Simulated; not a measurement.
# Dielectric response of CaO (110) films, part 4 of 7

How well do thin rocksalt CaO (110) films screen a perpendicular field?

Plane-wave DFT, PBE, built-in PAW (the session's first sound run).

So far, equivalent conductor thickness p/(ε₀AE) (Å): step 6 (response with the atoms held, 10 atoms, units 5) 7.49; step 9 (ions relaxed) 9.37; step 14 (12 atoms, units 6) 8.67; step 19 (16 atoms, units 8) 11.2.

**20. Relaxing in the field, 16 atoms, units 8, field 0.05 V/Å**

This step: plane-wave DFT, PBE, built-in PAW.

The same pair of relaxations in the field for this thickness.

File input.yaml:

```yaml
crystal:
  lattice:
    - [3.40118362, 0.0, 0.0]
    - [0.0, 4.81, 0.0]
    - [0.0, 0.0, 29.9041426613]
  atoms:
    - { symbol: Ca, position: [0.5, 0.5, 0.3033380375] }
    - { symbol: O, position: [0.5, 0.0, 0.3044005643] }
    - { symbol: Ca, position: [0.0, 0.0, 0.3544395238] }
    - { symbol: O, position: [0.0, 0.5, 0.3537339428] }
    - { symbol: Ca, position: [0.5, 0.5, 0.414978028] }
    - { symbol: O, position: [0.5, 0.0, 0.4156829899] }
    - { symbol: Ca, position: [0.0, 0.0, 0.47086565] }
    - { symbol: O, position: [0.0, 0.5, 0.4702612841] }
    - { symbol: Ca, position: [0.5, 0.5, 0.5291343538] }
    - { symbol: O, position: [0.5, 0.0, 0.5297387185] }
    - { symbol: Ca, position: [0.0, 0.0, 0.5850219762] }
    - { symbol: O, position: [0.0, 0.5, 0.5843170048] }
    - { symbol: Ca, position: [0.5, 0.5, 0.6455604765] }
    - { symbol: O, position: [0.5, 0.0, 0.6462660536] }
    - { symbol: Ca, position: [0.0, 0.0, 0.6966619636] }
    - { symbol: O, position: [0.0, 0.5, 0.6955994325] }
kpoints:
  mp_grid: { grid: [8, 6, 1] }
hamiltonian:
  xc: pbe
scf:
  occupations: { method: fixed }
  convergence: { dr2_threshold: 1.0e-10 }
efield:
  axis: 3
  dipole_correction: true
  ramp_position: 0.97
  ramp_width: 0.06
  amplitude: 0.05
relax:
  f_tol: 0.0006
  max_steps: 70
output:
  write_potential: true
  write_density: true
  volumetric_format: npy
```

On the command line:

```
$ dft run input.yaml --threads 4 --pin off --max-ram 16384MiB --backend cpu --events-out ev --progress --plain --runs-dir out
```

Numbers of over 12 decimals in the logs are rounded to 6 here.

The program printed:

```text
[...]
Crystal: 16 atoms, lattice volume = 489.223 Å³
Basis set: ecut = 420 eV, 9529 PW (Γ), exchange–correlation on 48×72×400 points (8 copies of the dense FFT grid, shifted against one another)
Bands: 80, of which v1, the nominal top of the filled ones, is band 64 counted from 1 (63 counted from 0)
Symmetry: 4 space group operations
k-points: 20 of 48
[...]
- { symbol: O, position: [0.0, 0.5, 0.470229] }
    - { symbol: Ca, position: [0.5, 0.5, 0.529171] }
    - { symbol: O, position: [0.5, 0.0, 0.529697] }
    - { symbol: Ca, position: [0.0, 0.0, 0.585070] }
    - { symbol: O, position: [0.0, 0.5, 0.584259] }
    - { symbol: Ca, position: [0.5, 0.5, 0.645576] }
    - { symbol: O, position: [0.5, 0.0, 0.646253] }
    - { symbol: Ca, position: [0.0, 0.0, 0.696722] }
    - { symbol: O, position: [0.0, 0.5, 0.695523] }
[key lines of the parts left out:]
SCF converged after 6 iterations
Free energy (F): -19098.770925 eV
Fermi energy:    1.765819 eV
Dipole field:    D = 0.023381 V/Å  (p = 0.063212 e·Å, saw-weighted, corrected)
```

Elapsed: 71 s, on 4 threads of Arm Neoverse V2, shared host; peak memory 1.2 GiB; 4.7 min of CPU time.

No atom moved by 0.005 Å in the relaxation.

The relaxation took 4 steps and lowered the energy by 3.2e-4 eV; the largest force on the free atoms ends at 4.9e-4 eV/Å.

The dipole is 0.0632 e·Å, and the gap on the mesh 2.175 eV.

**21. Field on, atoms free, 16 atoms, units 8, field -0.05 V/Å**

The opposite sign, again from the field-free geometry; the difference of the two cancels what relaxes without a field.

input.yaml, as its differences from that of step 20:

```diff
@@ -34,3 +34,3 @@
   ramp_width: 0.06
-  amplitude: 0.05
+  amplitude: -0.05
 relax:
```

The program printed:

```text
[...]
Crystal: 16 atoms, lattice volume = 489.223 Å³
Basis set: ecut = 420 eV, 9529 PW (Γ), exchange–correlation on 48×72×400 points (8 copies of the dense FFT grid, shifted against one another)
Bands: 80, of which v1, the nominal top of the filled ones, is band 64 counted from 1 (63 counted from 0)
Symmetry: 4 space group operations
k-points: 20 of 48
[...]
- { symbol: O, position: [0.0, 0.5, 0.470303] }
    - { symbol: Ca, position: [0.5, 0.5, 0.529094] }
    - { symbol: O, position: [0.5, 0.0, 0.529771] }
    - { symbol: Ca, position: [0.0, 0.0, 0.584965] }
    - { symbol: O, position: [0.0, 0.5, 0.584372] }
    - { symbol: Ca, position: [0.5, 0.5, 0.645534] }
    - { symbol: O, position: [0.5, 0.0, 0.646272] }
    - { symbol: Ca, position: [0.0, 0.0, 0.696593] }
    - { symbol: O, position: [0.0, 0.5, 0.695669] }
[key lines of the parts left out:]
SCF converged after 6 iterations
Free energy (F): -19098.770925 eV
Fermi energy:    1.765819 eV
Dipole field:    D = -0.023381 V/Å  (p = -0.063213 e·Å, saw-weighted, corrected)
```

Elapsed: 76 s, on 4 threads; peak memory 1.2 GiB.

Hardly anything moved in the relaxation; the energy changed by under 0.2 meV an atom.

The relaxation took 4 steps and lowered the energy by 3.2e-4 eV; the largest force on the free atoms ends at 4.9e-4 eV/Å.

The dipole is -0.0632 e·Å, and the gap on the mesh 2.175 eV.

**22. Response with the atoms relaxed, 16 atoms, units 8**

This step: plane-wave DFT, PBE, built-in PAW; response to a field along the normal, atoms relaxed.

The local field over applied field oscillates, so the rows of the table below give means over windows of 2 Å about each position, cut where the curve ends. Its maxima inside the range that stand out by 2 % of the span (Å: value): 11.2: 0.172, 15.0: 0.112, 18.7: 0.172. Its minima: 9.4: -0.0730, 13.0: -0.00111, 16.9: -0.00111, 20.5: -0.0730.

Local field over the applied field, running mean. From the potentials at -0.05 and 0.05 V/Å; running mean over 1.701 Å, taken twice. Local field over applied field against z; means over each step:

| z (Å) | local field over applied field |
| --- | --- |
| 6 | 0.938 |
| 8 | 0.374 |
| 10 | 0.0288 |
| 12 | 0.0816 |
| 14 | 0.0633 |
| 16 | 0.0581 |
| 18 | 0.0894 |
| 20 | 0.0198 |
| 22 | 0.414 |
| 24 | 0.946 |

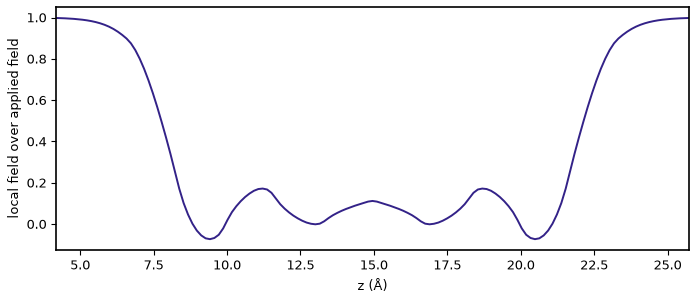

Local field over applied field, plotted against z.

The induced dipole is that of a conductor 13.98 Å thick.

**23. Relaxation, 18 atoms, units 9**

This step: plane-wave DFT, PBE, built-in PAW.

System of this step: CaO (110), 9 units. The cell holds 18 atoms: 9 Ca and 9 O. Its edges and angles: a = 3.401 Å, b = 4.810 Å, c = 31.605 Å, α = 90.0°, β = 90.0°, γ = 90.0°. It derives from CaO (rocksalt CaO). Vacuum lies along c.

The next thickness, treated alike, so that differences show the interior and the faces cancel.

File input.yaml:

```yaml
crystal:
  lattice:
    - [3.40118362, 0.0, 0.0]
    - [0.0, 4.81, 0.0]
    - [0.0, 0.0, 31.60473447]
  atoms:
    - { symbol: Ca, position: [0.5, 0.5, 0.2847674613] }
    - { symbol: O, position: [0.5, 0.0, 0.2847674613] }
    - { symbol: Ca, position: [0.0, 0.0, 0.338575596] }
    - { symbol: O, position: [0.0, 0.5, 0.338575596] }
    - { symbol: Ca, position: [0.5, 0.5, 0.3923837306] }
    - { symbol: O, position: [0.5, 0.0, 0.3923837306] }
    - { symbol: Ca, position: [0.0, 0.0, 0.4461918653] }
    - { symbol: O, position: [0.0, 0.5, 0.4461918653] }
    - { symbol: Ca, position: [0.5, 0.5, 0.5] }
    - { symbol: O, position: [0.5, 0.0, 0.5] }
    - { symbol: Ca, position: [0.0, 0.0, 0.5538081347] }
    - { symbol: O, position: [0.0, 0.5, 0.5538081347] }
    - { symbol: Ca, position: [0.5, 0.5, 0.6076162694] }
    - { symbol: O, position: [0.5, 0.0, 0.6076162694] }
    - { symbol: Ca, position: [0.0, 0.0, 0.661424404] }
    - { symbol: O, position: [0.0, 0.5, 0.661424404] }
    - { symbol: Ca, position: [0.5, 0.5, 0.7152325387] }
    - { symbol: O, position: [0.5, 0.0, 0.7152325387] }
kpoints:
  mp_grid: { grid: [8, 6, 1] }
hamiltonian:
  xc: pbe
scf:
  occupations: { method: fixed }
  convergence: { dr2_threshold: 1.0e-09 }
efield:
  axis: 3
  dipole_correction: true
  ramp_position: 0.97
  ramp_width: 0.06
relax:
  f_tol: 0.003
  max_steps: 100
output:
  write_potential: true
  write_density: true
  volumetric_format: npy
```

The program printed:

```text
[...]
Crystal: 18 atoms, lattice volume = 517.044 Å³
Basis set: ecut = 420 eV, 10059 PW (Γ), exchange–correlation on 48×72×432 points (8 copies of the dense FFT grid, shifted against one another)
Bands: 90, of which v1, the nominal top of the filled ones, is band 72 counted from 1 (71 counted from 0)
Symmetry: 4 space group operations
k-points: 20 of 48
[...]
- { symbol: Ca, position: [0.0, 0.0, 0.554464] }
    - { symbol: O, position: [0.0, 0.500000, 0.554686] }
    - { symbol: Ca, position: [0.500000, 0.500000, 0.607583] }
    - { symbol: O, position: [0.500000, 0.0, 0.607129] }
    - { symbol: Ca, position: [0.0, 0.0, 0.664774] }
    - { symbol: O, position: [0.0, 0.500000, 0.665322] }
    - { symbol: Ca, position: [0.500000, 0.500000, 0.713129] }
    - { symbol: O, position: [0.500000, 0.0, 0.712210] }
[key lines of the parts left out:]
SCF converged after 7 iterations
Free energy (F): -21486.480458 eV
Fermi energy:    2.115585 eV
Dipole field:    D = 0.000000 V/Å  (p = 0.000001 e·Å, saw-weighted, corrected)
Work function:   Φ+ = 3.6378 eV   Φ− = 3.6379 eV
```

Wall time 2.2 min (4 threads); peak memory 1.4 GiB.

Step by step:

| step | energy less that of the first step (eV) | largest force component (eV/Å) |
| --- | --- | --- |
| 1 | 0.0000 | 0.9672 |
| 2 | -0.2779 | 0.3894 |
| 3 | -0.3127 | 0.2314 |
| 4 | -0.3270 | 0.0289 |
| 5 | -0.3272 | 0.0116 |
| 6 | -0.3272 | 0.0008 |

Forces are held to the 4 operations that the run works with; a distortion that breaks them can't arise in this run.

The atoms that moved most (Å):

| atom | dx | dy | dz | length |
| --- | --- | --- | --- | --- |
| O4 | 0.000 | 0.000 | -0.123 | 0.123 |
| O16 | 0.000 | 0.000 | 0.123 | 0.123 |
| Ca3 | 0.000 | 0.000 | -0.106 | 0.106 |
| Ca15 | 0.000 | 0.000 | 0.106 | 0.106 |
| O18 | 0.000 | 0.000 | -0.096 | 0.096 |
| O2 | 0.000 | 0.000 | 0.096 | 0.096 |
| Ca17 | 0.000 | 0.000 | -0.066 | 0.066 |
| Ca1 | 0.000 | 0.000 | 0.066 | 0.066 |

The relaxation took 6 steps and lowered the energy by 0.33 eV; the largest force on the free atoms ends at 8.0e-4 eV/Å.

The gap is 2.23 eV, with the valence edge 3.64 eV and the conduction edge 1.40 eV under the upper vacuum level.

**24. The relaxed film, single point, 18 atoms, units 9**

The next thickness, treated alike, so that differences show the interior and the faces cancel.

File input.yaml:

```yaml
crystal:
  lattice:
    - [3.40118362, 0.0, 0.0]
    - [0.0, 4.81, 0.0]
    - [0.0, 0.0, 31.60473447]
  atoms:
    - { symbol: Ca, position: [0.5, 0.5, 0.2868712728] }
    - { symbol: O, position: [0.5, 0.0, 0.287789611] }
    - { symbol: Ca, position: [0.0, 0.0, 0.3352258673] }
    - { symbol: O, position: [0.0, 0.5, 0.3346776313] }
    - { symbol: Ca, position: [0.5, 0.5, 0.3924171304] }
    - { symbol: O, position: [0.5, 0.0, 0.3928705613] }
    - { symbol: Ca, position: [0.0, 0.0, 0.4455364514] }
    - { symbol: O, position: [0.0, 0.5, 0.4453138573] }
    - { symbol: Ca, position: [0.5, 0.5, 0.5000000018] }
    - { symbol: O, position: [0.5, 0.0, 0.5000000007] }
    - { symbol: Ca, position: [0.0, 0.0, 0.5544635511] }
    - { symbol: O, position: [0.0, 0.5, 0.5546861439] }
    - { symbol: Ca, position: [0.5, 0.5, 0.6075828721] }
    - { symbol: O, position: [0.5, 0.0, 0.6071294383] }
    - { symbol: Ca, position: [0.0, 0.0, 0.6647741316] }
    - { symbol: O, position: [0.0, 0.5, 0.6653223651] }
    - { symbol: Ca, position: [0.5, 0.5, 0.7131287266] }
    - { symbol: O, position: [0.5, 0.0, 0.712210386] }
kpoints:
  mp_grid: { grid: [8, 6, 1] }
hamiltonian:
  xc: pbe
scf:
  occupations: { method: fixed }
  convergence: { dr2_threshold: 1.0e-09 }
efield:
  axis: 3
  dipole_correction: true
  ramp_position: 0.97
  ramp_width: 0.06
output:
  eigenvalues: true
  write_potential: true
  write_density: true
  volumetric_format: npy
```

The program printed:

```text
[...]
Crystal: 18 atoms, lattice volume = 517.044 Å³
Basis set: ecut = 420 eV, 10059 PW (Γ)
Bands: 90, of which v1, the nominal top of the filled ones, is band 72 counted from 1 (71 counted from 0)
Symmetry: 4 space group operations
k-points: 20 of 48
[...]
k-point 0: bands = [... 68 lower, 1.7118, 1.7173, 2.0995, 2.1154, 4.3477, 4.3659, 5.3645, 5.7597, ... 14 higher]
  k-point 1: bands = [... 68 lower, 1.5138, 1.6580, 2.0634, 2.0783, 4.4964, 4.5089, 5.4707, 5.9278, ... 14 higher]
  k-point 2: bands = [... 68 lower, 1.4808, 1.6095, 1.9946, 2.0077, 4.8332, 4.8398, 5.7433, 6.1083, ... 14 higher]
  k-point 19: bands = [... 68 lower, 1.2276, 1.2278, 1.6502, 1.6502, 6.1820, 6.1821, 7.5608, 7.5611, ... 14 higher]
[key lines of the parts left out:]
SCF converged after 10 iterations
Free energy (F): -21486.480609 eV
Fermi energy:    2.115446 eV
Dipole field:    D = 0.000000 V/Å  (p = 0.000000 e·Å, saw-weighted, corrected)
Work function:   Φ+ = 3.6381 eV   Φ− = 3.6382 eV
```

Wall time 39 s (4 threads); peak memory 1.7 GiB; 2.5 min of CPU time.

The gap is 2.23 eV, with the valence edge 3.64 eV and the conduction edge 1.41 eV under the upper vacuum level.

**25. Single point, 18 atoms, units 9, field 0.05 V/Å**

input.yaml, as its differences from that of step 24:

```diff
@@ -30,3 +30,3 @@
   occupations: { method: fixed }
-  convergence: { dr2_threshold: 1.0e-09 }
+  convergence: { dr2_threshold: 1.0e-10 }
 efield:
@@ -36,4 +36,4 @@
   ramp_width: 0.06
+  amplitude: 0.05
 output:
-  eigenvalues: true
   write_potential: true
```

The program printed:

```text
[...]
Crystal: 18 atoms, lattice volume = 517.044 Å³
Basis set: ecut = 420 eV, 10059 PW (Γ)
Bands: 90, of which v1, the nominal top of the filled ones, is band 72 counted from 1 (71 counted from 0)
Symmetry: 4 space group operations
k-points: 20 of 48
[...]
k-point 0: bands = [... 68 lower, 1.6985, 1.7951, 2.0254, 2.1895, 4.2163, 4.4939, 5.3585, 5.6338, ... 14 higher]
  k-point 1: bands = [... 68 lower, 1.4910, 1.6865, 1.9888, 2.1530, 4.3623, 4.6398, 5.4646, 5.8046, ... 14 higher]
  k-point 2: bands = [... 68 lower, 1.4517, 1.6411, 1.9189, 2.0833, 4.7013, 4.9692, 5.7346, 6.1047, ... 14 higher]
  k-point 19: bands = [... 68 lower, 1.1443, 1.3109, 1.5614, 1.7386, 6.0801, 6.2835, 7.4494, 7.5452, ... 14 higher]
[key lines of the parts left out:]
SCF converged after 15 iterations
Free energy (F): -21486.482019 eV
Fermi energy:    2.189473 eV
Dipole field:    D = 0.019731 V/Å  (p = 0.056378 e·Å, saw-weighted, corrected)
```

It took 48 s on 4 threads; peak memory 1.7 GiB.

The dipole is 0.0564 e·Å, and the gap on the mesh 2.027 eV.

**26. Atoms held, 18 atoms, units 9, field -0.05 V/Å**

input.yaml, as its differences from that of step 25:

```diff
@@ -36,3 +36,3 @@
   ramp_width: 0.06
-  amplitude: 0.05
+  amplitude: -0.05
 output:
```

The program printed:

```text
[...]
Crystal: 18 atoms, lattice volume = 517.044 Å³
Basis set: ecut = 420 eV, 10059 PW (Γ)
Bands: 90, of which v1, the nominal top of the filled ones, is band 72 counted from 1 (71 counted from 0)
Symmetry: 4 space group operations
k-points: 20 of 48
[...]
k-point 0: bands = [... 68 lower, 1.6985, 1.7951, 2.0254, 2.1895, 4.2163, 4.4939, 5.3585, 5.6338, ... 14 higher]
  k-point 1: bands = [... 68 lower, 1.4910, 1.6865, 1.9888, 2.1530, 4.3623, 4.6398, 5.4646, 5.8046, ... 14 higher]
  k-point 2: bands = [... 68 lower, 1.4517, 1.6412, 1.9189, 2.0833, 4.7013, 4.9692, 5.7346, 6.1047, ... 14 higher]
  k-point 19: bands = [... 68 lower, 1.1443, 1.3109, 1.5614, 1.7386, 6.0801, 6.2835, 7.4494, 7.5452, ... 14 higher]
[key lines of the parts left out:]
SCF converged after 15 iterations
Free energy (F): -21486.482018 eV
Fermi energy:    2.189474 eV
Dipole field:    D = -0.019731 V/Å  (p = -0.056377 e·Å, saw-weighted, corrected)
```

Run time: 48 s. Hardware: 4 threads; peak memory 1.7 GiB; 3.2 min of CPU time.

The dipole is -0.0564 e·Å, and the gap on the mesh 2.027 eV.

**27. Response with the atoms held, 18 atoms, units 9**

This step: plane-wave DFT, PBE, built-in PAW; response to a field along the normal, atoms held.

Local field over the applied field, running mean. From the potentials at -0.05 and 0.05 V/Å; running mean over 1.701 Å, taken twice. Local field over applied field against z:

| z (Å) | local field over applied field |
| --- | --- |
| 5.0 | 0.989 |
| 7.5 | 0.664 |
| 10.0 | 0.193 |
| 12.5 | 0.265 |
| 15.0 | 0.266 |
| 17.5 | 0.258 |
| 20.0 | 0.285 |
| 22.5 | 0.223 |
| 25.0 | 0.877 |

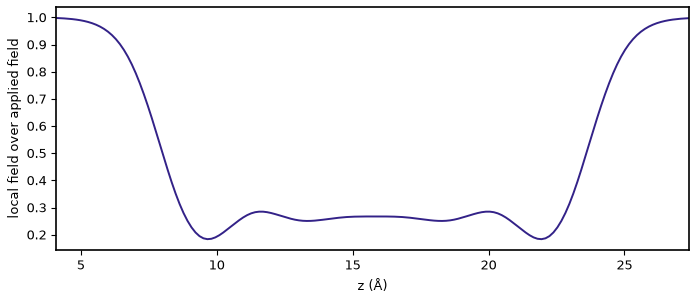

Local field over applied field, plotted against z.

The induced dipole is that of a conductor 12.47 Å thick.

**28. Relaxing the film, 24 atoms, units 12**

This step: plane-wave DFT, PBE, built-in PAW.

System of this step: CaO (110), 12 units. The cell holds 24 atoms: 12 Ca and 12 O. Its edges and angles: a = 3.401 Å, b = 4.810 Å, c = 36.707 Å, α = 90.0°, β = 90.0°, γ = 90.0°. It derives from CaO (rocksalt CaO). Vacuum lies along c.

The next thickness, treated alike, so that differences show the interior and the faces cancel.

File input.yaml:

```yaml
crystal:
  lattice:
    - [3.40118362, 0.0, 0.0]
    - [0.0, 4.81, 0.0]
    - [0.0, 0.0, 36.7065098963]
  atoms:
    - { symbol: Ca, position: [0.5, 0.5, 0.2451881158] }
    - { symbol: O, position: [0.5, 0.0, 0.2451881158] }
    - { symbol: Ca, position: [0.0, 0.0, 0.2915175493] }
    - { symbol: O, position: [0.0, 0.5, 0.2915175493] }
    - { symbol: Ca, position: [0.5, 0.5, 0.3378469828] }
    - { symbol: O, position: [0.5, 0.0, 0.3378469828] }
    - { symbol: Ca, position: [0.0, 0.0, 0.3841764163] }
    - { symbol: O, position: [0.0, 0.5, 0.3841764163] }
    - { symbol: Ca, position: [0.5, 0.5, 0.4305058498] }
    - { symbol: O, position: [0.5, 0.0, 0.4305058498] }
    - { symbol: Ca, position: [0.0, 0.0, 0.4768352833] }
    - { symbol: O, position: [0.0, 0.5, 0.4768352833] }
    - { symbol: Ca, position: [0.5, 0.5, 0.5231647167] }
    - { symbol: O, position: [0.5, 0.0, 0.5231647167] }
    - { symbol: Ca, position: [0.0, 0.0, 0.5694941502] }
    - { symbol: O, position: [0.0, 0.5, 0.5694941502] }
    - { symbol: Ca, position: [0.5, 0.5, 0.6158235837] }
    - { symbol: O, position: [0.5, 0.0, 0.6158235837] }
    - { symbol: Ca, position: [0.0, 0.0, 0.6621530172] }
    - { symbol: O, position: [0.0, 0.5, 0.6621530172] }
    - { symbol: Ca, position: [0.5, 0.5, 0.7084824507] }
    - { symbol: O, position: [0.5, 0.0, 0.7084824507] }
    - { symbol: Ca, position: [0.0, 0.0, 0.7548118842] }
    - { symbol: O, position: [0.0, 0.5, 0.7548118842] }
kpoints:
  mp_grid: { grid: [8, 6, 1] }
hamiltonian:
  xc: pbe
scf:
  occupations: { method: fixed }
  convergence: { dr2_threshold: 1.0e-09 }
efield:
  axis: 3
  dipole_correction: true
  ramp_position: 0.97
  ramp_width: 0.06
relax:
  f_tol: 0.003
  max_steps: 100
output:
  write_potential: true
  write_density: true
  volumetric_format: npy
```

The program printed:

```text
[...]
Crystal: 24 atoms, lattice volume = 600.507 Å³
Basis set: ecut = 420 eV, 11693 PW (Γ), exchange–correlation on 48×72×500 points (8 copies of the dense FFT grid, shifted against one another)
Bands: 120, of which v1, the nominal top of the filled ones, is band 96 counted from 1 (95 counted from 0)
Symmetry: 4 space group operations
k-points: 20 of 48
[...]
- { symbol: Ca, position: [0.5, 0.5, 0.616901] }
    - { symbol: O, position: [0.5, 0.0, 0.617233] }
    - { symbol: Ca, position: [0.0, 0.0, 0.662587] }
    - { symbol: O, position: [0.0, 0.5, 0.662111] }
    - { symbol: Ca, position: [0.5, 0.5, 0.711846] }
    - { symbol: O, position: [0.5, 0.0, 0.712364] }
    - { symbol: Ca, position: [0.0, 0.0, 0.753486] }
    - { symbol: O, position: [0.0, 0.5, 0.752662] }
[key lines of the parts left out:]
SCF converged after 8 iterations
Free energy (F): -28649.650679 eV
Fermi energy:    2.957468 eV
Dipole field:    D = -0.000000 V/Å  (p = -0.000001 e·Å, saw-weighted, corrected)
Work function:   Φ+ = 3.6444 eV   Φ− = 3.6444 eV
```

Elapsed: 4 min, on 4 threads; peak memory 2 GiB; 16 min of CPU time.

The relaxation took 6 steps and lowered the energy by 0.33 eV; the largest force on the free atoms ends at 0.0016 eV/Å.

The gap is 2.25 eV, with the valence edge 3.64 eV and the conduction edge 1.40 eV under the upper vacuum level.

[end of part 4 of 7]

[Logs are printed without paths, hosts, clocks, repeated set-up lines and the standing remarks that a program may print on its own settings, such as how far it seeks lower states.]

[Hosts, paths, dates, database ids (printed as entryN), source tags and the programs' standing remarks are cut or masked in the printed files.]

[Maps of the electrostatic potential energy from the program leave out the sawtooth potential of an applied field or a dipole correction, so their vacuum need not be flat; planar profiles and work functions include it.]
